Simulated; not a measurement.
# λ, α²F and ρ(T) of Cu-Os-Os-Cu stack of (100) layers

How good a conductor is Cu-Os-Os-Cu stack of (100) layers when only phonons scatter, and how much computing does the answer need?

Main program and level: unnamed code; DFT PBE, scalar-relativistic, plane waves, PAW; PAW set soft_1.

### Step 1. Set-up

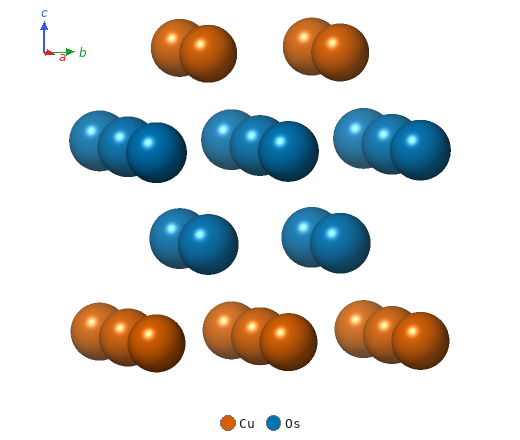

The cell as given, from the side, with the c axis up (copper orange, osmium blue). 2×2×1 cells are drawn. Some periodic images of atoms are drawn too.

The cell holds 4 atoms: 2 Cu and 2 Os. Its edges and angles: a = 2.709 Å, b = 2.709 Å, c = 16.748 Å, α = 90.0°, β = 90.0°, γ = 90.0°. Vacuum lies along c.

### Step 2. Rough relaxation

Large forces or a large pressure at the start call for a first relaxation with loose thresholds.

The input, input.yaml:

```yaml
crystal:
  lattice:
    - [2.70946, 0.0, 0.0]
    - [0.0, 2.70946, 0.0]
    - [0.0, 0.0, 16.74764]
  atoms:
    - { symbol: Cu, position: [0.0, 0.0, 0.32840452] }
    - { symbol: Os, position: [0.5, 0.5, 0.44280151] }
    - { symbol: Os, position: [0.0, 0.0, 0.55719849] }
    - { symbol: Cu, position: [0.5, 0.5, 0.67159548] }
  periodic: [true, true, false]
kpoints:
  mp_grid: { grid: [8, 8, 1] }
hamiltonian:
  xc: pbe
  pseudopotentials: { kind: paw, paw: { folder: soft_1 } }
scf:
  occupations: { method: gaussian, width: 0.1 }
output:
  forces: true
  stress: true
  eigenvalues: true
relax:
  adjacent_minimum: "off"
  f_tol: 0.05
  max_steps: 80
  cell: { stress_2d_tol: 0.02 }
```

On the command line:

```console
> dft run input.yaml --threads 4 --pin off --max-ram 12288MiB --backend cpu --events-out ev --progress --plain --runs-dir out
```

Numbers of over 12 decimals in the logs are rounded to 6 here.

What it wrote:

```text
Warning: crystal.periodic: the lattice vector that does not repeat stood 0.000° off the slab's normal, 16.748 Å along it as the deck builds it. The run solves the slab on a vector along the normal, 35.295 Å long, with every atom where it was (on the deck's vector they left 11.00 Å outside them, and the widest stretch free of ions among them is 1.92 Å). A fractional position that the run reports is one of the run's ce [...]
The last accepted step is kept in <dir> (removed where the run ends without a failure and the disk answers)
crystal.periodic: the lattice vector that does not repeat stood 0.000° off the slab's normal, 16.748 Å along it as the deck builds it. The run solves the slab on a vector along the normal, 35.295 Å long, with every atom where it was (on the deck's vector they left 11.00 Å outside them, and the widest stretch free of ions among them is 1.92 Å). A fractional position that the run reports is one of the run's cell, which [...]
Engine: dft, aarch64-unknown-linux-gnu
Pseudopotentials: kind: paw
Pseudopotential: Cu, paw, valence charge 19, recommended cutoff 420 eV (normal), soft_1/Cu.paw
Pseudopotential: Os, paw, valence charge 16, recommended cutoff 420 eV (normal), soft_1/Os.paw
Functional definition: PBE
  parameter kappa = 0.804
  parameter beta = 0.066725
  exchange = pbe_x(kappa = kappa, mu = beta*pi^2/3)
  correlation = pbe_c(beta = beta)
Crystal: 4 atoms, lattice volume = 259.109 Å³
Basis set: ecut = 420 eV, 5177 PW (Γ), exchange–correlation on 40×40×480 points (8 copies of the dense FFT grid, shifted against one another)
Bands: 42, of which v1, the nominal top of the filled ones, is band 35 counted from 1 (34 counted from 0)
Symmetry: 16 space group operations
Space group: P4/nmm (ITA 129), of the structure as read, at distance tolerance 6.4e-5 Å
k-points: 15 of 64
Non-local potential: Cu, projectors of the file, l = 0: 3, l = 1: 2, l = 2: 3, l = 3: 1
Non-local potential: Os, projectors of the file, l = 0: 3, l = 1: 2, l = 2: 2, l = 3: 1
PAW form: soft (Blöchl's): semilocal exchange-correlation on the pseudo side does not see the compensation charge
PAW one-centre angular grid: Cu, 590 points (default); XC on 64 Gauss nodes
PAW one-centre angular grid: Os, 590 points (default); XC on 64 Gauss nodes
Initial density: superposition of atomic densities (neutral atoms: chi_scale 0, normalization atom)
Initial wavefunctions: pseudopotential atomic-orbital guess
Functional: x = pbe(κ = 0.804, μ = 0.219515), c = pbe(β = 0.066725)
SCF iter   1: F=—  HF=-36025.654651 eV  |F-HF|=—  |Δ(HF+E_count)|=         —  Δρ=1.98e-1  dr2=1.53e2  ethr=3.10e-3  ⟨swp⟩=17.3  Hψ=4698  notcnv=0
preconditioner: auto → LDOS  [metal: Δε(μ)=0.039 eV  Ē_g=5.579 eV  σ=0.100 eV  W_gap=0.22  n_scr=24 (ndim 8)  ℏωp=14.2 eV  f_vac=0.737  D(μ)=7.32/eV (n_scr^D=24)  β→1.0]
SCF iter   2: F=—  HF=-36022.790442 eV  |F-HF|=—  |Δ(HF+E_count)|=    2.86e0  Δρ=7.33e-2  dr2=1.83e1  ethr=3.10e-3  ⟨swp⟩=4.3  Hψ=1845  notcnv=0  defer=14
SCF iter   3: F=—  HF=-36020.669374 eV  |F-HF|=—  |Δ(HF+E_count)|=    2.12e0  Δρ=8.61e-2  dr2=1.93e1  ethr=3.10e-3  ⟨swp⟩=4.0  Hψ=1813  notcnv=0  defer=35
SCF iter   4: F=—  HF=-36019.595187 eV  |F-HF|=—  |Δ(HF+E_count)|=    1.07e0  Δρ=1.86e-2  dr2=1.53e0  ethr=3.10e-3  ⟨swp⟩=3.3  Hψ=1369  notcnv=0  defer=27
SCF iter   5: F=—  HF=-36019.756294 eV  |F-HF|=—  |Δ(HF+E_count)|=   1.61e-1  Δρ=8.41e-3  dr2=1.92e-1  ethr=2.19e-3  ⟨swp⟩=2.7  Hψ=780  notcnv=0  defer=28
SCF iter   6: F=—  HF=-36019.822375 eV  |F-HF|=—  |Δ(HF+E_count)|=   6.61e-2  Δρ=3.32e-3  dr2=2.40e-2  ethr=2.74e-4  ⟨swp⟩=3.2  Hψ=1406  notcnv=0  defer=35
SCF iter   7: F=—  HF=-36019.829724 eV  |F-HF|=—  |Δ(HF+E_count)|=   7.35e-3  Δρ=3.22e-3  dr2=4.74e-2  ethr=3.43e-5  ⟨swp⟩=3.1  Hψ=1204  notcnv=0  defer=35
SCF iter   8: F=—  HF=-36019.826015 eV  |F-HF|=—  |Δ(HF+E_count)|=   3.71e-3  Δρ=1.40e-3  dr2=6.57e-3  ethr=3.43e-5  ⟨swp⟩=2.6  Hψ=878  notcnv=0  defer=35
SCF iter   9: F=—  HF=-36019.826237 eV  |F-HF|=—  |Δ(HF+E_count)|=   2.23e-4  Δρ=9.41e-4  dr2=4.32e-3  ethr=9.39e-6  ⟨swp⟩=3.3  Hψ=1232  notcnv=0  defer=35
SCF iter  10: F=—  HF=-36019.825894 eV  |F-HF|=—  |Δ(HF+E_count)|=   3.43e-4  Δρ=5.20e-4  dr2=1.13e-3  ethr=6.17e-6  ⟨swp⟩=1.4  Hψ=661  notcnv=0  defer=35
SCF iter  11: F=—  HF=-36019.825820 eV  |F-HF|=—  |Δ(HF+E_count)|=   7.41e-5  Δρ=6.79e-5  dr2=3.74e-5  ethr=1.62e-6  ⟨swp⟩=2.7  Hψ=975  notcnv=0  defer=35
SCF iter  12: F=—  HF=-36019.825814 eV  |F-HF|=—  |Δ(HF+E_count)|=   5.62e-6  Δρ=1.82e-5  dr2=1.53e-6  ethr=5.34e-8  ⟨swp⟩=2.7  Hψ=1164  notcnv=0  defer=35
SCF iter  13: F=—  HF=-36019.825815 eV  |F-HF|=—  |Δ(HF+E_count)|=   8.66e-8  Δρ=2.25e-5  dr2=8.86e-7  ethr=2.19e-9  ⟨swp⟩=3.9  Hψ=1518  notcnv=0  defer=35
SCF iter  14: F=-36019.825814 eV  HF=-36019.825814 eV  |F-HF|=7.16e-9  |Δ(HF+E_count)|=   1.61e-7  Δρ=2.74e-6  dr2=2.05e-8  ethr=1.43e-10  ⟨swp⟩=20.5  Hψ=4764  notcnv=0
SCF 1 converged in 14 iterations: F = -36019.825814 eV  dr2 = 2.05e-8
  greatest PAW one-centre occupation: 1.000 electrons in one spin orbital (limit 2), on the Os atom at site 2 (counted from 0), in its partial waves of l = 0
relax step   1: F+E_penalty+E_count = -36019.82581439 eV  Δ(F+E_penalty+E_count) = +0.000e0 eV  max|allowed force component| = 7.862e-1 eV/Å  Δτ_max = 0.0000 Å  P = -7.963 N/m  Ω = 259.109 Å³  fix = [c, alpha, beta]  reactions: c +0.000 N/m  (14 SCF iters, dr2 threshold 1.00e-7 eV, accepted)
Crystal: 4 atoms, lattice volume = 251.911 Å³
Basis set: ecut = 420 eV, 4913 PW (Γ), exchange–correlation on 40×40×480 points (8 copies of the dense FFT grid, shifted against one another)
Initial density: handed on by an earlier stage of this run
Initial wavefunctions: those handed on with the density
SCF iter   1: F=—  HF=-36020.056605 eV  |F-HF|=—  |Δ(HF+E_count)|=         —  Δρ=3.20e-2  dr2=2.91e0  ethr=3.10e-3  ⟨swp⟩=13.4  Hψ=3510  notcnv=0  defer=1
preconditioner: auto → LDOS  [metal: Δε(μ)=0.038 eV  Ē_g=6.199 eV  σ=0.100 eV  W_gap=0.21  n_scr=24 (ndim 8)  ℏωp=14.4 eV  f_vac=0.750  D(μ)=3.38/eV (n_scr^D=16)  β→1.0]
SCF iter   2: F=—  HF=-36019.868978 eV  |F-HF|=—  |Δ(HF+E_count)|=   1.88e-1  Δρ=1.57e-2  dr2=9.05e-1  ethr=3.10e-3  ⟨swp⟩=3.1  Hψ=1228  notcnv=0  defer=32
SCF iter   3: F=—  HF=-36019.838451 eV  |F-HF|=—  |Δ(HF+E_count)|=   3.05e-2  Δρ=1.45e-2  dr2=3.54e-1  ethr=1.29e-3  ⟨swp⟩=3.6  Hψ=1250  notcnv=0  defer=34
SCF iter   4: F=—  HF=-36019.785980 eV  |F-HF|=—  |Δ(HF+E_count)|=   5.25e-2  Δρ=3.65e-3  dr2=2.90e-2  ethr=5.06e-4  ⟨swp⟩=2.7  Hψ=1127  notcnv=0  defer=34
[...]
SCF iter  12: F=—  HF=-36019.963422 eV  |F-HF|=—  |Δ(HF+E_count)|=   1.30e-9  Δρ=3.23e-8  dr2=6.13e-12  ethr=1.00e-12  ⟨swp⟩=1.6  Hψ=711  notcnv=0  defer=35
SCF iter  13: F=-36019.963422 eV  HF=-36019.963422 eV  |F-HF|=2.98e-10  |Δ(HF+E_count)|=  1.46e-10  Δρ=1.61e-8  dr2=2.68e-13  ethr=1.00e-12  ⟨swp⟩=21.9  Hψ=5174  notcnv=0
SCF 3 converged in 13 iterations: F = -36019.963422 eV  dr2 = 2.68e-13
relax step   3: F+E_penalty+E_count = -36019.96342176 eV  Δ(F+E_penalty+E_count) = -1.376e-1 eV  max|allowed force component| = 2.066e-1 eV/Å  Δτ_max = 0.0953 Å  P = -1.860 N/m  Ω = 256.641 Å³  energy of the carried Pulay correction = +3.794e-4 eV  fix = [c, alpha, beta]  reactions: c +0.000 N/m  (13 SCF iters, accepted)
[...]
relax step   4: F+E_penalty+E_count = -36019.97107411 eV  Δ(F+E_penalty+E_count) = -7.652e-3 eV  max|allowed force component| = 1.137e-1 eV/Å  Δτ_max = 0.0292 Å  P = +0.144 N/m  Ω = 255.633 Å³  energy of the carried Pulay correction = +5.353e-4 eV  fix = [c, alpha, beta]  reactions: c +0.000 N/m  (9 SCF iters, dr2 threshold 4.00e-7 eV, accepted)
[...]
relax step   5: F+E_penalty+E_count = -36019.97155916 eV  Δ(F+E_penalty+E_count) = -4.850e-4 eV  max|allowed force component| = 3.547e-2 eV/Å  Δτ_max = 0.0032 Å  P = +0.031 N/m  Ω = 255.603 Å³  energy of the carried Pulay correction = +5.400e-4 eV  fix = [c, alpha, beta]  reactions: c +0.000 N/m  (6 SCF iters, dr2 threshold 4.00e-7 eV, accepted)
[...]
relax step   6: F+E_penalty+E_count = -36019.97161349 eV  Δ(F+E_penalty+E_count) = -5.433e-5 eV  max|allowed force component| = 3.022e-4 eV/Å  Δτ_max = 0.0014 Å  P = -0.008 N/m  Ω = 255.580 Å³  energy of the carried Pulay correction = +5.435e-4 eV  fix = [c, alpha, beta]  reactions: c +0.000 N/m  (8 SCF iters, dr2 threshold 9.91e-10 eV, accepted)
Basis set: ecut = 420 eV, 5057 PW (Γ), exchange–correlation on 36×36×480 points (8 copies of the dense FFT grid, shifted against one another)
Initial wavefunctions: pseudopotential atomic-orbital guess (no wavefunctions were taken with the density)
iter 1 solved again at ethr=6.77e-7 eV; its pass at ethr=3.10e-3 eV (dr2=4.74e-4 eV) is discarded
SCF iter   1: F=—  HF=-36019.970915 eV  |F-HF|=—  |Δ(HF+E_count)|=         —  Δρ=1.71e-5  dr2=1.85e-7  ethr=6.77e-7  ⟨swp⟩=6.0  Hψ=6964  notcnv=0
eigensolver tolerance schedule: the retry pair's looser diagonalisation over-reported the residual by 2558.72 of it (diagonalisation noise at 1.27 of the residual, at the tolerance the schedule requests for it); recorded, not acted on — ethr = c·dr2/N_el stays at c = 1.0e-1
preconditioner: auto → LDOS  [metal: Δε(μ)=0.055 eV  Ē_g=6.155 eV  σ=0.100 eV  W_gap=0.30  n_scr=24 (ndim 8)  ℏωp=14.3 eV  f_vac=0.747  D(μ)=4.99/eV (n_scr^D=20)  β→1.0]
SCF iter   2: F=—  HF=-36019.970978 eV  |F-HF|=—  |Δ(HF+E_count)|=   6.30e-5  Δρ=1.04e-4  dr2=2.19e-5  ethr=2.65e-10  ⟨swp⟩=6.4  Hψ=2619  notcnv=0
SCF iter   3: F=—  HF=-36019.970972 eV  |F-HF|=—  |Δ(HF+E_count)|=   5.79e-6  Δρ=2.00e-5  dr2=6.64e-6  ethr=2.65e-10  ⟨swp⟩=4.1  Hψ=1699  notcnv=0
SCF iter   4: F=—  HF=-36019.970974 eV  |F-HF|=—  |Δ(HF+E_count)|=   2.09e-6  Δρ=5.20e-5  dr2=5.30e-6  ethr=2.65e-10  ⟨swp⟩=4.1  Hψ=1639  notcnv=0
SCF iter   5: F=—  HF=-36019.970975 eV  |F-HF|=—  |Δ(HF+E_count)|=   8.89e-7  Δρ=2.53e-5  dr2=1.49e-6  ethr=2.65e-10  ⟨swp⟩=3.1  Hψ=1412  notcnv=0
SCF iter   6: F=—  HF=-36019.970975 eV  |F-HF|=—  |Δ(HF+E_count)|=   2.17e-7  Δρ=5.68e-6  dr2=8.06e-8  ethr=2.65e-10  ⟨swp⟩=2.9  Hψ=1279  notcnv=0
SCF iter   7: F=—  HF=-36019.970975 eV  |F-HF|=—  |Δ(HF+E_count)|=   2.36e-7  Δρ=1.69e-6  dr2=5.16e-9  ethr=1.15e-10  ⟨swp⟩=2.5  Hψ=950  notcnv=0
SCF iter   8: F=—  HF=-36019.970975 eV  |F-HF|=—  |Δ(HF+E_count)|=   3.35e-8  Δρ=1.11e-6  dr2=1.91e-9  ethr=7.37e-12  ⟨swp⟩=3.2  Hψ=1445  notcnv=0
SCF iter   9: F=—  HF=-36019.970975 eV  |F-HF|=—  |Δ(HF+E_count)|=  3.71e-10  Δρ=5.34e-7  dr2=4.33e-10  ethr=2.72e-12  ⟨swp⟩=3.3  Hψ=1045  notcnv=0
SCF iter  10: F=—  HF=-36019.970975 eV  |F-HF|=—  |Δ(HF+E_count)|=  1.96e-10  Δρ=1.21e-7  dr2=2.44e-11  ethr=1.00e-12  ⟨swp⟩=3.5  Hψ=1393  notcnv=0
SCF iter  11: F=-36019.970975 eV  HF=-36019.970975 eV  |F-HF|=1.75e-10  |Δ(HF+E_count)|=  3.64e-11  Δρ=1.12e-8  dr2=2.65e-13  ethr=1.00e-12  ⟨swp⟩=15.4  Hψ=4822  notcnv=0
SCF 7 converged in 11 iterations: F = -36019.970975 eV  dr2 = 2.65e-13
relax step   7: F+E_penalty+E_count = -36019.97097504 eV  Δ(F+E_penalty+E_count) = +6.385e-4 eV  max|allowed force component| = 5.790e-4 eV/Å  Δτ_max = 0.0000 Å  P = +0.002 N/m  Ω = 255.580 Å³  fix = [c, alpha, beta]  reactions: c +0.000 N/m  stress off target by 1.74e-3 N/m on what of the cell is left free  SCF on the basis re-selected at this cell (its energy is not comparable with the rows above)  (11 SCF iters)
basis re-selected at this cell: Δ(F+E_penalty+E_count) = +6.385e-4 eV, ΔP = +0.010 N/m vs the last step (what re-selecting the basis moved, of the pressure what is left beyond the Pulay correction that the steps carried, after the strain that the cell walked since its last selection, with what the two solves' SCF thresholds leave and, on support functions, any second-order correction that the steps lacked; it is no measure of the basis error at this ecutwfc). The dense FFT grid was sized anew with the basis: this SCF ran on 18×18×240 points, the steps before it on 20×20×240, so part of this shift can come from that change (see relax.cell in the input reference). [rest of the remark cut]
SCF converged after 11 iterations
Free energy (F): -36019.970975 eV
Harris-Foulkes:  -36019.970975 eV  (|F-HF|=1.75e-10)
Internal energy: -36019.946047 eV  (E = F + TS)
E sigma→0 (E₀):  -36019.958511 eV
Entropy (-TS):   -0.024928 eV (-6.232 meV/atom)
Fermi energy:    -4.246429 eV
--- Per-component energies (eV) ---
  E_band       = -2590.641499
  E_kinetic    = 1504.371607
  E_local      = -400301.352438  (includes V_loc(G=0)·N_el)
  E_nonlocal   = 2179.561723
  E_hartree    = 198341.826373
  E_xc         = -602.317252
  E_vxc        = -665.954679  (∫ρ·V_xc dr)
  E_paw        = -21729.125642  (= ΣΔE_a)
  E_vpaw       = -1990.923236  (= ΣTr[D̂ρ^β])
  E_aug_tail   = 0.002862  (compensation charges beyond the density's cutoff)
  E_ewald      = 184587.086721
  E_smearing   = -0.024928  (= −TS)
  E_closure    = 0.000000  (closes the sum)
  Σ components = -36019.970975   (vs F -36019.970975, Δ=0.00e0)
--- Forces (eV/Å), atoms counted from 1 ---
  atom   1  Cu     0.00000000     0.00000000     0.00003851
  atom   2  Os     0.00000000     0.00000000    -0.00057900
  atom   3  Os    -0.00000000     0.00000000     0.00057900
  atom   4  Cu    -0.00000000     0.00000000    -0.00003851
  max |Σ_I F_I| component: 0.00e0 eV/Å
--- 2D stress c σ (N/m, compression-positive) ---
        0.001736       0.000000       0.000000
        0.000000       0.001736       0.000000
        0.000000       0.000000       0.000000
  P = ½ c Tr σ = 0.0017 N/m
--- Band table (eV; the first three rows and the last of 15) ---
  k-point 0: bands = [... 31 lower, -6.0292, -5.5195, -5.5195, -4.5606, -3.9774, -3.5382, -2.5910, -2.5910, ... 3 higher]
  k-point 1: bands = [... 31 lower, -6.1202, -5.7886, -5.5099, -4.8628, -4.1201, -3.6721, -3.2880, -2.4447, ... 3 higher]
  k-point 2: bands = [... 31 lower, -6.3074, -5.6697, -5.6168, -5.2026, -4.9356, -3.2013, -2.9964, -2.1518, ... 3 higher]
  k-point 14: bands = [... 31 lower, -4.6562, -3.3318, -3.3318, -1.3850, -1.3850, -0.8003, -0.8003, 2.3641, ... 3 higher]
--- Relaxed structure (6 steps of the walk, 5 accepted, 1 SCFs on fresh bases) ---
  F+E_penalty+E_count = -36019.97097504 eV   max|allowed force component| = 5.790e-4 eV/Å   (the final SCF, on the basis selected at the relaxed cell)
  cell:  # Å, volume = 255.5804 Å³
    - [2.690949, 0, 0.0]
    - [0, 2.690949, 0.0]
    - [0.0, 0.0, 35.295277]
  atoms:
    - { symbol: Cu, position: [0, 0, 0.159371] }
    - { symbol: Os, position: [0.5, 0.5, 0.211276] }
    - { symbol: Os, position: [0, 0, 0.263225] }
    - { symbol: Cu, position: [0.5, 0.5, 0.315130] }
```

Run time: 30 s. Hardware: 4 threads of Arm Neoverse V1, shared host; peak memory 0.68 GiB.

The steps of the relaxation:

| step | energy less that of the first step (eV) | largest force component (eV/Å) | volume (Å³) |
| --- | --- | --- | --- |
| 1 | 0.0000 | 0.7862 | 259.11 |
| 2 | 0.0405 | 1.9506 | 251.91 |
| 3 | -0.1376 | 0.2066 | 256.64 |
| 4 | -0.1453 | 0.1137 | 255.63 |
| 5 | -0.1457 | 0.0355 | 255.60 |
| 6 | -0.1458 | 0.0003 | 255.58 |
| 7* | -0.1452 | 0.0006 | 255.58 |

Relaxation steps marked * repeat the geometry before them on a plane-wave basis chosen anew for their cell, so energy and pressure can jump there. Relaxation step 2 was tried and not accepted.

The run keeps the 16 symmetry operations that it works with, so distortions that break them were not tested.

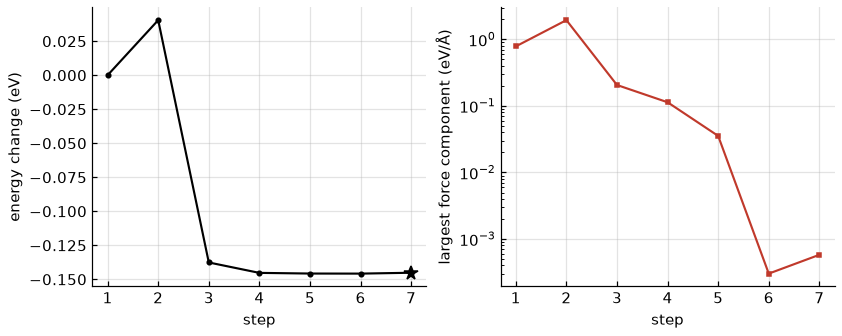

Energy and largest force along the relaxation. Stars mark steps on a basis chosen anew.

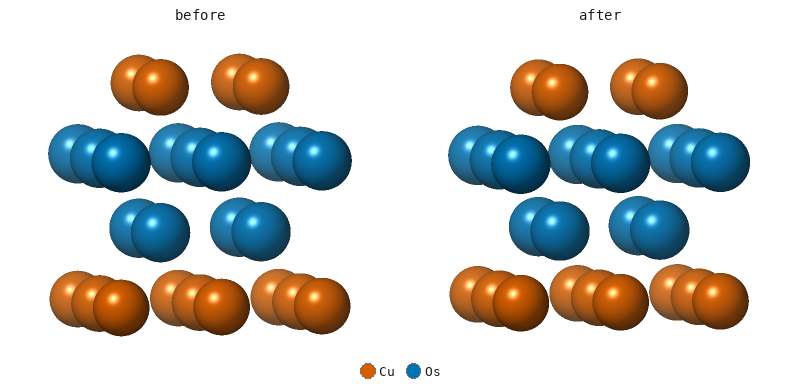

Before and after, at one scale.

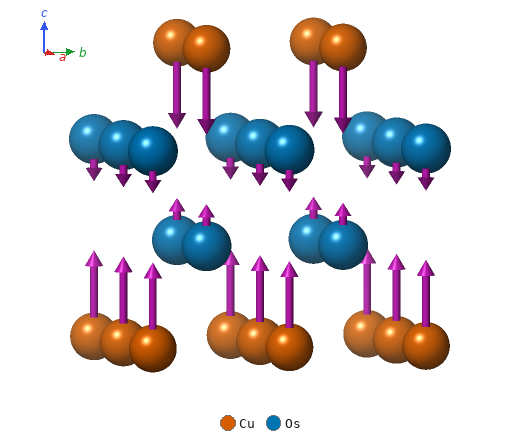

Displacements in the relaxation, exaggerated, measured against the changing cell; the longest in the cell stands for 0.13 Å. 2×2×1 cells are drawn. Some periodic images of atoms are drawn too.

| cell as run | before | after | change |
| --- | --- | --- | --- |
| a (Å) | 2.709 | 2.691 | -0.7 % |
| b (Å) | 2.709 | 2.691 | -0.7 % |

The atoms that moved most (Å, along periodic axes as changes of fractional coordinates times the final cell, across vacuum about the mean position):

| atom | dx | dy | dz | length |
| --- | --- | --- | --- | --- |
| Cu1 | 0.000 | 0.000 | 0.125 | 0.125 |
| Cu4 | 0.000 | 0.000 | -0.125 | 0.125 |
| Os3 | 0.000 | 0.000 | -0.041 | 0.041 |
| Os2 | 0.000 | 0.000 | 0.041 | 0.041 |

The relaxed structure:

```xyz
4
Lattice="2.6909 0.0000 0.0000 0.0000 2.6909 0.0000 0.0000 0.0000 35.2953" Properties=species:S:1:pos:R:3
Cu    0.0000    0.0000    5.6250
Os    1.3455    1.3455    7.4570
Os    0.0000    0.0000    9.2906
Cu    1.3455    1.3455   11.1226
```

Numbers from this step:

```yaml
metallic_on_mesh: yes
gap_on_the_k_mesh: 0 eV
```

The relaxation ends with a largest force component of 5.8e-4 eV/Å.

(Continued in part 2 of 4.)

[Logs are printed without paths, hosts, clocks, repeated set-up lines and the standing remarks that a program may print on its own settings, such as how far it seeks lower states.]

[Hosts, paths, dates, database ids (printed as entryN), source tags and the programs' standing remarks are cut or masked in the printed files.]
